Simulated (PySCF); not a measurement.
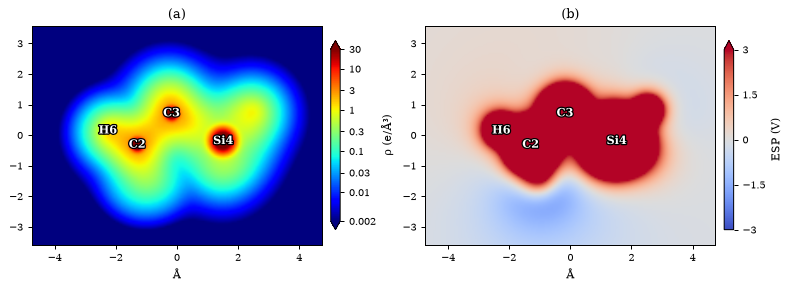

*C2H8OSi (SMILES OCC[SiH3]). (a) electron density; (b) electrostatic potential on the plane of atoms C2, C3 and Si4.*

Geometry: GFN2-xTB, NEB image 0 of 0 to 8.

Computed with PBE0/pcSseg-1, SCF density, gas phase, non-relativistic in PySCF 2.14.0.

```xyz
12

O     1.3281    0.7792    0.8800
C     1.0358   -0.5600    0.5464
C    -0.0132   -0.6415   -0.5537
Si   -1.4023    0.6178   -0.2002
H     1.6753    1.2175    0.0955
H     1.9559   -1.0954    0.2669
H     0.6501   -1.0043    1.4668
H    -0.3983   -1.6586   -0.6124
H     0.4519   -0.4256   -1.5183
H    -2.5310    0.2786   -1.0731
H    -0.9520    1.9726   -0.5251
H    -1.7991    0.5190    1.2011
```

Describe what can be read from this map.

Answer. Atoms in the plane: C, Si and H.
C–C (1.52 Å): ρ at the midpoint is about 1.7 e/Å³.
C–Si (1.91 Å): ρ is about 0.91 e/Å³ halfway.
C–H (1.10 Å): the density is about 2 e/Å³ at the midpoint.
Outside the dense part of the molecule the potential is most negative (−1.6 V) near O1, which lies off the plane.

Cost: the PBE0/pcSseg-1 NMR shielding run behind this (12 atoms in its input) needed 5.7 s of wall time on one thread of AMD EPYC 9R45, with a peak memory of 0.54 GiB. The host was shared with other jobs.
